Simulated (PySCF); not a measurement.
**H$_{3}$O$_{3}$Si$_{2}$ (doublet): density, localisation and related maps**

```xyz
8

O     0.0543   -0.2372    1.1637
Si   -0.0443   -1.2343   -0.2105
O    -0.0343    0.1610   -1.1830
Si    0.0837    1.1368    0.1870
O    -1.1449    2.2360    0.4210
H     1.1568   -2.0841   -0.4051
H    -1.2994   -2.0214   -0.2925
H     1.2740    2.0147    0.2914
```

Geometry: PBE0-D3(BJ)/def2-SVP.

The calculation used UKS B3LYP, IGLO-III on O Si, pcH-1 on H, non-relativistic, mean-field spin-orbit, GIAO in PySCF 2.14.0, density-fitted response routines.

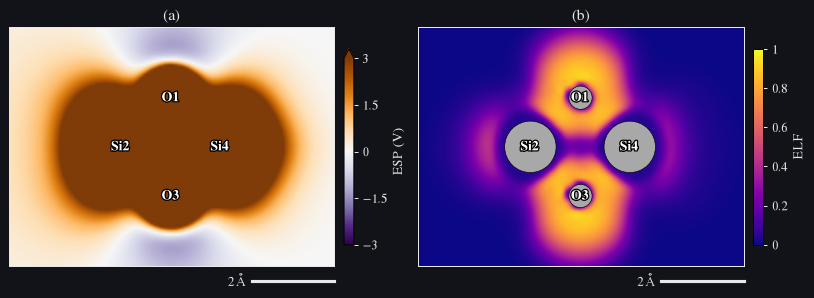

Figure 1. (a) molecular electrostatic potential; (b) electron localisation function on the plane of atoms O1, Si4 and Si2. Grey discs cover the atomic cores in the ELF map.

### Read the bonding off the picture.

Atoms in the plane: O and Si. Si–O (1.69 Å): the ELF peaks at about 0.85 between the atoms (a shared but strongly polarised pair). Si–Si (2.41 Å): the ELF is about 0.20 at the midpoint. The ELF also peaks beside O3 and O1, away from the bonds: non-bonding electrons, paired or unpaired. In this plane, outside the dense part of the molecule, the potential is most negative (−1.3 V) near O1 and O3.

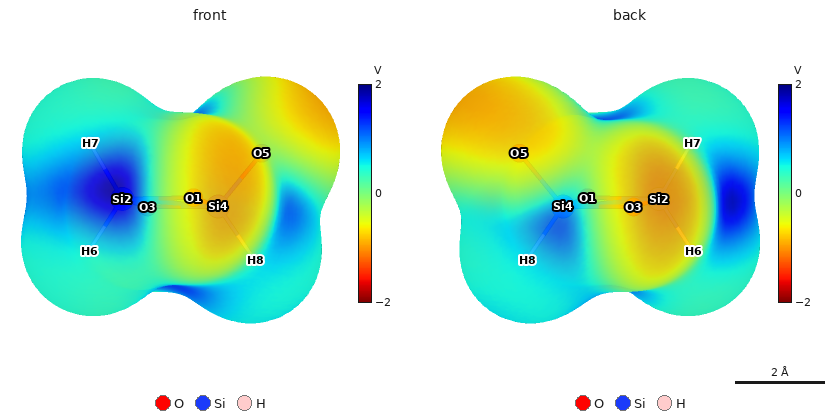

Figure 2. The electrostatic potential painted on the density surface at 0.001 e/bohr³, seen from the front and from behind; red is negative and blue positive.

### Where is the surface potential most negative and most positive?

The most negative region (about −0.9 V, or −21 kcal/mol for a unit charge) lies over O1, O3 and O5, the most positive (about +1.7 V, or +39 kcal/mol for a unit charge) over Si2.

The PySCF run behind this (8 atoms in its input) took 37 s (wall time) on one thread of Arm Neoverse V1, with a peak memory of 0.77 GiB. The host was shared, so the time is rough.
